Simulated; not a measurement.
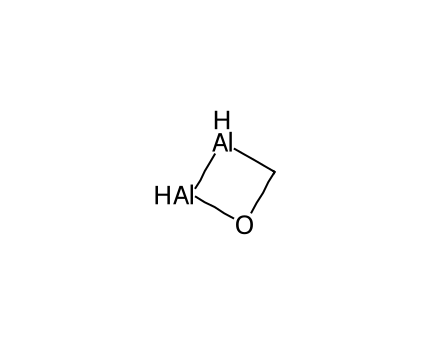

The picture comes from a calculation with the program.

2D structure.

Transcribe the drawing into SMILES.

[CH2]1[O][AlH][AlH]1

What is the molecular formula?

CH4Al2O.

An optimisation with PBE0-D4/def2-TZVP gave a structure of which point group?

Cs.

Cost: the PBE0-D4/def2-TZVP relaxation behind this (8 atoms in its input) took 29 s (wall time) on 2 threads of Arm Neoverse V2. The host was shared, so the time is rough. The program was a development build.
